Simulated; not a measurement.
# Simulated STM of Pd(110)-(1x2)-I, longbridge site, part 2 of 3

What would an STM show on Pd(110)-(1x2)-I, longbridge site at several biases?

Plane-wave DFT, r2SCAN, built-in PAW (the session's first sound run).

So far, work function, upper face (eV): step 2 (relaxation) 4.32.

### Step 3. Images and spectra

This step: plane-wave DFT, r2SCAN, built-in PAW; Tersoff-Hamann images.

In the Tersoff-Hamann model the current follows the density of the states between the Fermi level and the bias, at the tip's place. That density is a faint tail, so the mesh is dense, empty bands are added and converged tightly, and narrow windows give the spectrum.

File input.yaml:

```yaml
crystal:
  lattice:
    - [7.78, 0.0, 0.0]
    - [0.0, 2.7506453788, 0.0]
    - [0.0, 0.0, 24.5639373585]
  atoms:
    - { symbol: Pd, position: [0.0, 0.0, 0.3460357302] }
    - { symbol: Pd, position: [0.5, 0.0, 0.3460357302] }
    - { symbol: Pd, position: [0.25, 0.5, 0.402025235] }
    - { symbol: Pd, position: [0.75, 0.5, 0.402025235] }
    - { symbol: Pd, position: [-0.0045266078, 0.0, 0.4586588594] }
    - { symbol: Pd, position: [0.5045266078, 0.0, 0.4586588594] }
    - { symbol: Pd, position: [0.25, 0.5, 0.5131799931] }
    - { symbol: Pd, position: [0.75, 0.5, 0.5194439767] }
    - { symbol: Pd, position: [0.0055647381, 0.0, 0.5715463396] }
    - { symbol: Pd, position: [0.4944352619, 0.0, 0.5715463396] }
    - { symbol: I, position: [0.25, 0.0, 0.6512670845] }
kpoints:
  mp_grid: { grid: [8, 22, 1] }
hamiltonian:
  xc: r2scan
scf:
  occupations: { method: fermi_dirac, width: 0.05 }
  convergence: { dr2_threshold: 1.0e-09 }
  n_extra_bands: 23
efield:
  axis: 3
  dipole_correction: true
  ramp_position: 0.97
  ramp_width: 0.06
output:
  band_densities:
    - { e_range: [-0.3, 0] }
    - { e_range: [-1.0, 0] }
    - { e_range: [-2.0, 0] }
    - { e_range: [0, 0.3] }
    - { e_range: [0, 1.0] }
    - { e_range: [0, 2.0] }
    - { e_range: [-2.0, -1.8] }
    - { e_range: [-1.8, -1.6] }
    - { e_range: [-1.6, -1.4] }
    - { e_range: [-1.4, -1.2] }
    - { e_range: [-1.2, -1.0] }
    - { e_range: [-1.0, -0.8] }
    - { e_range: [-0.8, -0.6] }
    - { e_range: [-0.6, -0.4] }
    - { e_range: [-0.4, -0.2] }
    - { e_range: [-0.2, 0.0] }
    - { e_range: [0.0, 0.2] }
    - { e_range: [0.2, 0.4] }
    - { e_range: [0.4, 0.6] }
    - { e_range: [0.6, 0.8] }
    - { e_range: [0.8, 1.0] }
    - { e_range: [1.0, 1.2] }
    - { e_range: [1.2, 1.4] }
    - { e_range: [1.4, 1.6] }
    - { e_range: [1.6, 1.8] }
    - { e_range: [1.8, 2.0] }
  band_residual_tolerance: 0.0001
  dos: { projected: true, e_range: [-5, 4] }
  write_potential: true
  write_density: true
  volumetric_format: npy
```

Launch:

```bash
$ dft run input.yaml --threads 4 --pin off --max-ram 12288MiB --backend cpu --events-out ev --progress --plain --runs-dir out
```

Numbers of over 12 decimals in the logs are rounded to 6 here.

What it wrote:

```text
[...]
Crystal: 11 atoms, lattice volume = 525.669 Å³
Basis set: ecut = 500 eV, 13179 PW (Γ), exchange–correlation on 240×96×720 points (64 copies of the dense FFT grid, shifted against one another)
Bands: 122, of which v1, the nominal top of the filled ones, is band 99 counted from 1 (98 counted from 0)
Symmetry: 4 space group operations
[...]
k-points: 60 of 176
[...]
SCF iter   1: F=—  HF=-77381.177368 eV  |F-HF|=—  |Δ(HF+E_count)|=         —  Δρ=1.24e-2  dr2=1.16e0  dr2_τ=1.08e-1  ethr=1.77e-3  p=0.064 e·Å  D=2.20e-2 V/Å  ΔV_dip=-0.54 eV  dr2_dipole=1.21e-1  V_vac-E_F(+/−)=4.38/4.92 eV  ⟨swp⟩=8.2  Hψ=33538  notcnv=0  defer=412
[...]
SCF iter  21: F=-77381.271425 eV  HF=-77381.271425 eV  |F-HF|=1.89e-10  |Δ(HF+E_count)|=  3.06e-10  Δρ=1.84e-7  dr2=4.47e-10  dr2_τ=1.25e-11  ethr=1.00e-12  p=0.067 e·Å  D=2.31e-2 V/Å  ΔV_dip=-0.57 eV  dr2_dipole=8.86e-14  V_vac-E_F(+/−)=4.27/4.83 eV  ⟨swp⟩=2.0  Hψ=16414  notcnv=0
SCF 1 converged in 21 iterations: F = -77381.271425 eV  dr2 = 4.47e-10
[...]
SCF converged after 21 iterations
[...]
Free energy (F): -77381.271425 eV
[...]
Internal energy: -77381.095482 eV  (E = F + TS)
E sigma→0 (E₀):  -77381.183454 eV
Entropy (-TS):   -0.175943 eV (-15.995 meV/atom)
Fermi energy:    3.077827 eV
Dipole field:    D = 0.023083 V/Å  (p = 0.067058 e·Å, saw-weighted, corrected)
Work function:   Φ+ = 4.2659 eV   Φ− = 4.8329 eV
[...]
--- Band table (eV; the first three rows and the last of 60) ---
  k-point 0: bands = [... 95 lower, 2.8582, 2.8760, 2.9398, 2.9750, 3.0104, 3.1484, 3.2934, 3.4072, ... 19 higher]
  k-point 1: bands = [... 95 lower, 2.7786, 2.8311, 2.9191, 2.9213, 3.0109, 3.1148, 3.2239, 3.6437, ... 19 higher]
  k-point 2: bands = [... 95 lower, 2.6775, 2.7300, 2.7601, 3.0595, 3.0700, 3.1552, 3.2629, 3.8663, ... 19 higher]
  k-point 59: bands = [... 95 lower, 3.2043, 3.2279, 3.3997, 3.5504, 5.6405, 5.7369, 6.0037, 6.1184, ... 19 higher]
--- Band densities, each state counted as filled ---
  window                                       electrons  max residual (eV)  cut levels
  e_range: [-0.3, 0]                            7.068182             1.8e-6           0
  e_range: [-1, 0]                             23.261364             1.8e-6           0
  e_range: [-2, 0]                             43.795455             1.8e-6           0
  e_range: [0, 0.3]                             4.147727             1.3e-5           0
  e_range: [0, 1]                               6.215909             4.1e-5           0
  e_range: [0, 2]                               8.863636             4.5e-5           0
  e_range: [-2, -1.8]                           3.590909             1.2e-6           0
  e_range: [-1.8, -1.6]                         4.136364             1.5e-6           0
  e_range: [-1.6, -1.4]                         4.170455             1.1e-6           0
  e_range: [-1.4, -1.2]                         4.761364             1.3e-6           0
  e_range: [-1.2, -1]                           3.875000             1.3e-6           0
  e_range: [-1, -0.8]                           3.738636             1.1e-6           0
  e_range: [-0.8, -0.6]                         4.625000             1.2e-6           0
  e_range: [-0.6, -0.4]                         5.113636             1.2e-6           0
  e_range: [-0.4, -0.2]                         5.068182             1.1e-6           0
  e_range: [-0.2, 0]                            4.715909             1.8e-6           0
  e_range: [0, 0.2]                             3.500000             1.3e-5           0
  e_range: [0.2, 0.4]                           0.965909             7.6e-6           0
  e_range: [0.4, 0.6]                           0.488636             3.2e-5           0
  e_range: [0.6, 0.8]                           0.545455             4.1e-5           0
  e_range: [0.8, 1]                             0.715909             3.8e-5           0
  e_range: [1, 1.2]                             0.568182             2.8e-5           0
  e_range: [1.2, 1.4]                           0.590909             3.6e-5           0
  e_range: [1.4, 1.6]                           0.318182             3.4e-5           0
  e_range: [1.6, 1.8]                           0.750000             2.7e-5           0
  e_range: [1.8, 2]                             0.420455             4.5e-5           0
```

Elapsed: 10 min, on 4 threads of Arm Neoverse V1, shared host; peak memory 5.9 GiB; 40 min of CPU time.

This step gave:

```yaml
energy_at_zero_smearing: -77381.1835 eV
work_function_upper_face: 4.266 eV
work_function_lower_face: 4.833 eV
dipole_along_the_normal: 0.06706 e·Å
decay_constant_at_minus_0p3_v: 1.237 Å⁻¹
decay_constant_at_minus_1_v: 1.246 Å⁻¹
decay_constant_at_minus_2_v: 1.283 Å⁻¹
decay_constant_at_plus_0p3_v: 1.238 Å⁻¹
decay_constant_at_plus_1_v: 1.119 Å⁻¹
decay_constant_at_plus_2_v: 0.9824 Å⁻¹
step_between_the_vacuum_levels: -0.5670 eV
```

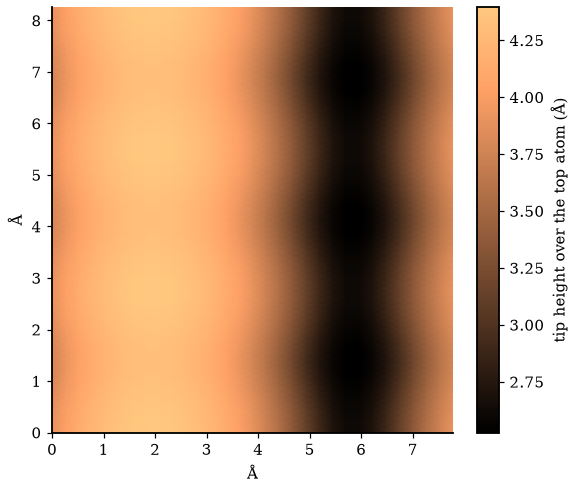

Tip height over the top atom over a1 and a2. Constant current at the density 1.327e-06 e/Å^3, sample bias +0.3 V. The cell is repeated, with its origin at the lower left corner.

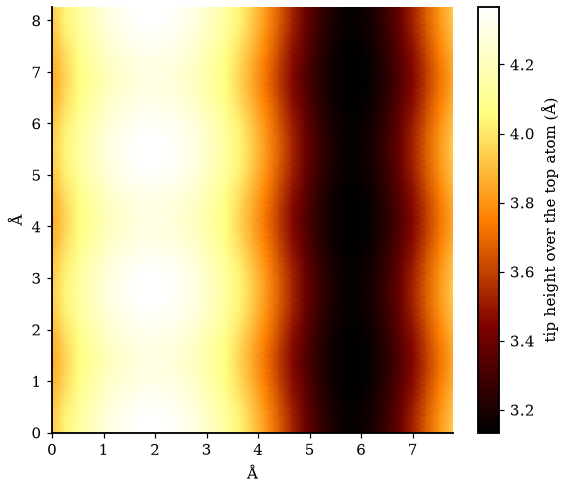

Tip height over the top atom over a1 and a2. Constant current at the density 5.669e-06 e/Å^3, sample bias +1 V. The cell is repeated, with its origin at the lower left corner.

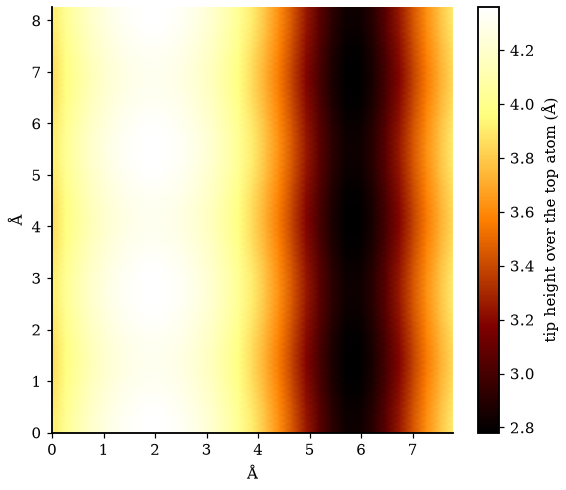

Tip height over the top atom over a1 and a2. Constant current at the density 4.616e-06 e/Å^3, sample bias -1 V. The cell is repeated, with its origin at the lower left corner.

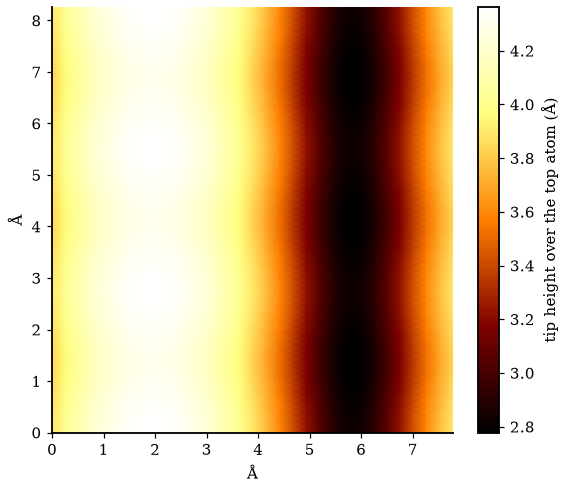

Tip height over the top atom over a1 and a2. Constant current at the density 6.474e-06 e/Å^3, sample bias -2 V. The cell is repeated, with its origin at the lower left corner.

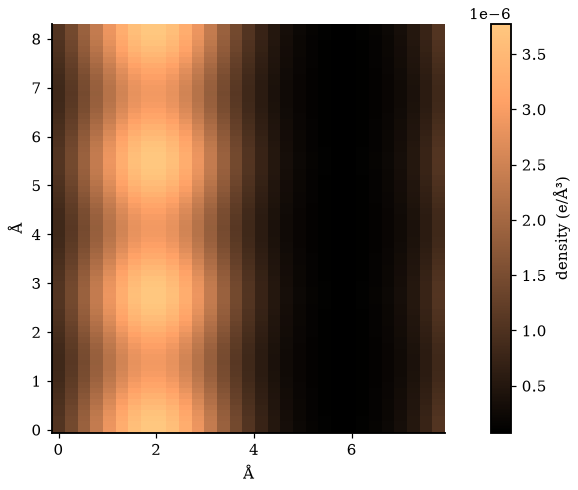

Density over a1 and a2. Constant height 4 Å over the top atom, sample bias +0.3 V. The cell is repeated, with its origin at the lower left corner.

Local density of states 4 A over the top atom against energy, zero at the Fermi level; values in e/(Å³ eV):

| energy (eV) | mean over the cell | over I (atom 11) | over Pd (atom 9) |
| --- | --- | --- | --- |
| -1.90 | 1.5e-6 | 4.3e-6 | 1.1e-6 |
| -1.70 | 2.4e-6 | 6.4e-6 | 1.8e-6 |
| -1.50 | 1.7e-6 | 5.3e-6 | 1.3e-6 |
| -1.30 | 1.5e-6 | 5.0e-6 | 1.2e-6 |
| -1.10 | 2.2e-6 | 6.6e-6 | 1.5e-6 |
| -0.90 | 1.2e-6 | 3.6e-6 | 8.1e-7 |
| -0.70 | 3.0e-6 | 6.8e-6 | 2.6e-6 |
| -0.50 | 4.9e-6 | 1.2e-5 | 4.2e-6 |
| -0.30 | 7.4e-6 | 2.1e-5 | 5.7e-6 |
| -0.10 | 6.5e-6 | 1.8e-5 | 5.2e-6 |
| 0.10 | 4.8e-6 | 1.4e-5 | 3.8e-6 |
| 0.30 | 3.3e-6 | 1.1e-5 | 2.8e-6 |
| 0.50 | 3.4e-6 | 9.3e-6 | 2.8e-6 |
| 0.70 | 7.6e-6 | 1.6e-5 | 6.5e-6 |
| 0.90 | 9.3e-6 | 2.1e-5 | 8.4e-6 |
| 1.10 | 1.2e-5 | 2.3e-5 | 1.1e-5 |
| 1.30 | 1.4e-5 | 3.1e-5 | 1.2e-5 |
| 1.50 | 1.3e-5 | 2.7e-5 | 1.2e-5 |
| 1.70 | 3.1e-5 | 7.1e-5 | 2.5e-5 |
| 1.90 | 1.4e-5 | 3.2e-5 | 1.1e-5 |

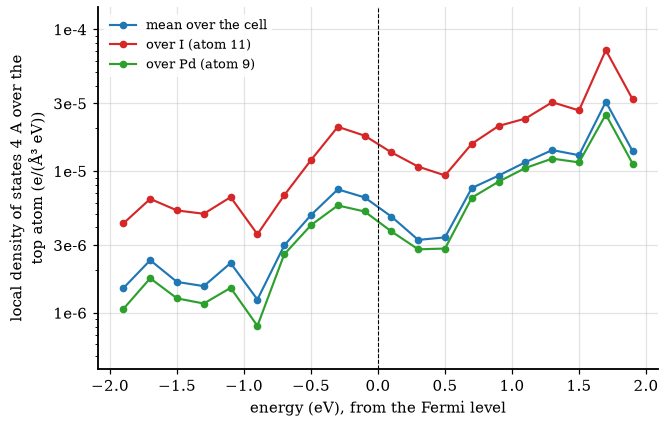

Local density of states 4 A over the top atom against energy.

States from 0 to 2 eV. The planar mean of the window's density by height over the top atom:

| height over the top atom (Å) | planar mean of the window's density (e/Å³) |
| --- | --- |
| 1.50 | 0.00312 |
| 1.75 | 0.00194 |
| 2.00 | 0.00119 |
| 2.25 | 7.2e-4 |
| 2.50 | 4.4e-4 |
| 2.75 | 2.7e-4 |
| 3.00 | 1.6e-4 |
| 3.25 | 9.8e-5 |
| 3.50 | 6.0e-5 |
| 3.75 | 3.7e-5 |
| 4.00 | 2.2e-5 |
| 4.25 | 1.4e-5 |
| 4.50 | 8.4e-6 |
| 4.75 | 5.2e-6 |
| 5.00 | 3.2e-6 |
| 5.25 | 2.0e-6 |
| 5.50 | 1.2e-6 |
| 5.75 | 7.7e-7 |
| 6.00 | 4.8e-7 |
| 6.25 | 3.0e-7 |
| 6.50 | 1.9e-7 |
| 6.75 | 1.3e-7 |
| 7.00 | 8.3e-8 |

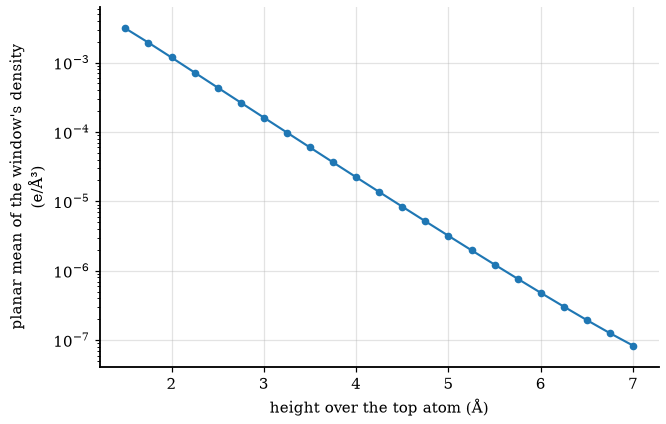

Planar mean of the window's density against height over the top atom.

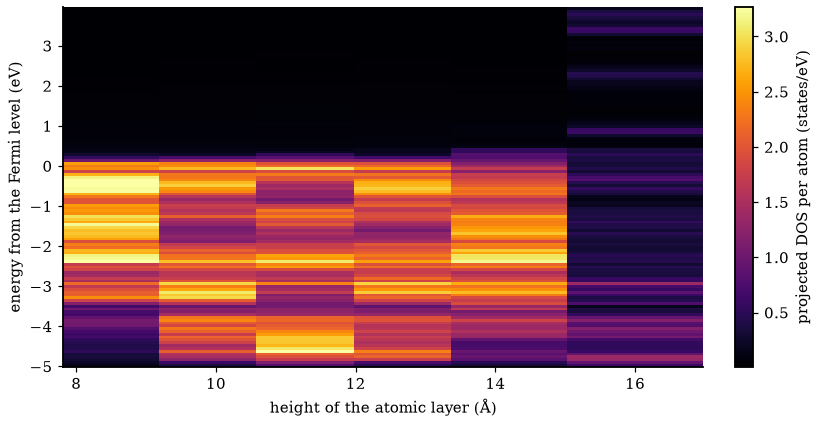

Projected DOS per atom over height of the atomic layer and energy from the Fermi level. Layers: Pd2 Pd2 Pd2 Pd2 Pd2 I from below.

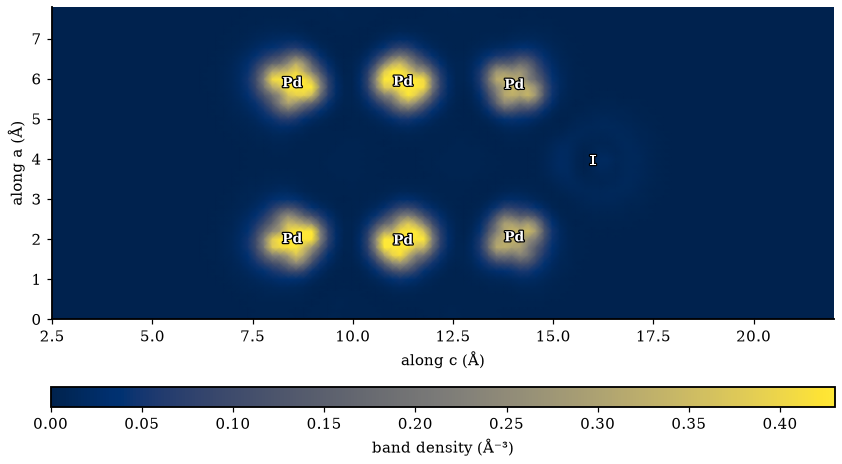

Band density in the ca plane at fractional y = 0.000, with atoms of Pd and I within 0.2 Å of it. The map starts off the cell's origin, so that atoms lie inside it. The far vacuum is left out of the map.

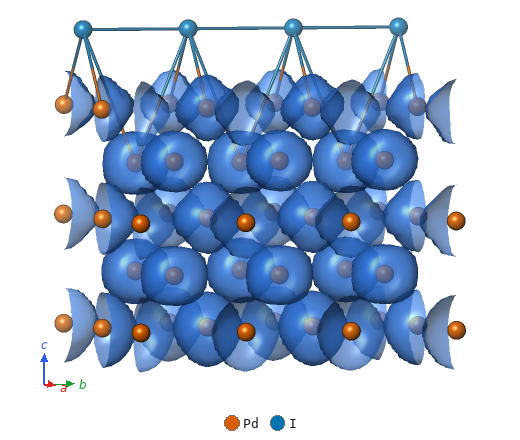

Surface of band density = 0.079 Å⁻³, which holds about 70 % of the integral of its size. 1×3×1 cells are drawn.

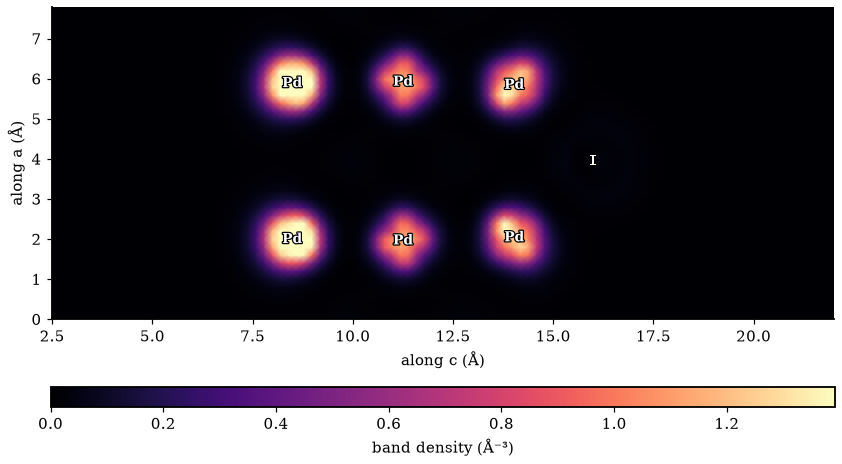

Band density in the ca plane at fractional y = 0.000, with atoms of Pd and I within 0.2 Å of it. The map starts off the cell's origin, so that atoms lie inside it. The far vacuum is left out of the map.

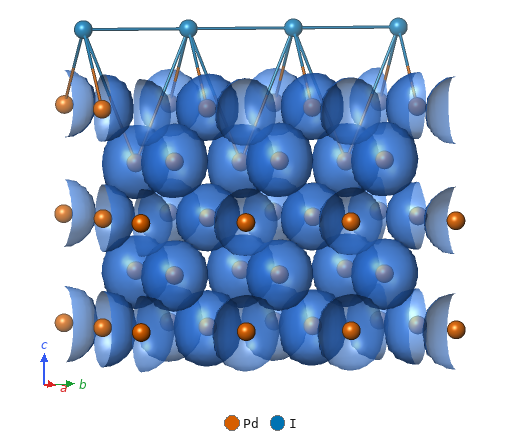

Surface of band density = 0.23 Å⁻³, which holds about 70 % of the integral of its size. 1×3×1 cells are drawn.

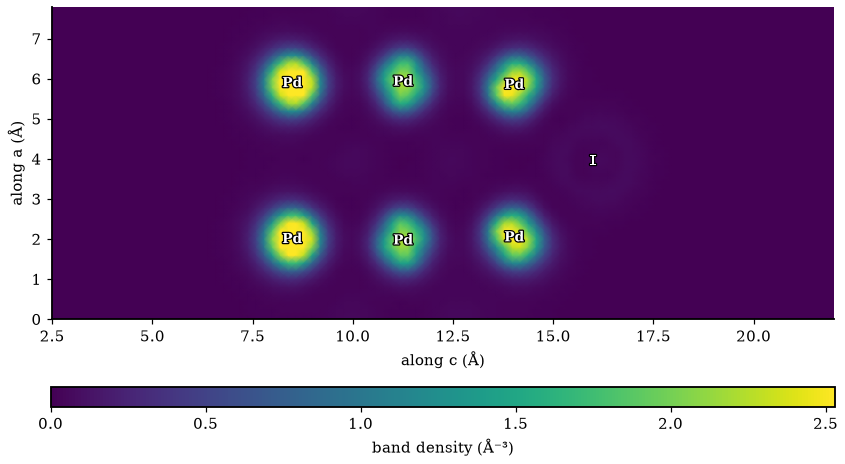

Band density in the ca plane at fractional y = 0.000, with atoms of Pd and I within 0.2 Å of it. The map starts off the cell's origin, so that atoms lie inside it. The far vacuum is left out of the map.

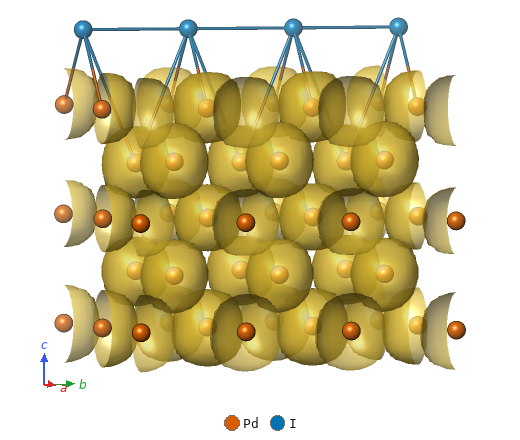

Surface of band density = 0.37 Å⁻³, which holds about 70 % of the integral of its size. 1×3×1 cells are drawn.

By hand: a state at energy E under a flat barrier decays with κ = 0.512 √(barrier in eV) Å⁻¹. For the window at +0.3 V the mean barrier is 4.27 − (+0.15) = 4.12 eV, so κ = 1.04 Å⁻¹ for states at the zone centre; the fit gives 1.24 Å⁻¹. It is larger, as for states with momentum along the surface, which decay faster.

Over the biases and setpoints the corrugation runs from 1.2 to 2.1 Å.

(Part 2 of 3 ends here.)

[Logs are printed without paths, hosts, clocks, repeated set-up lines and the standing remarks that a program may print on its own settings, such as how far it seeks lower states.]

[Hosts, paths, dates, database ids (printed as entryN), source tags and the programs' standing remarks are cut or masked in the printed files.]
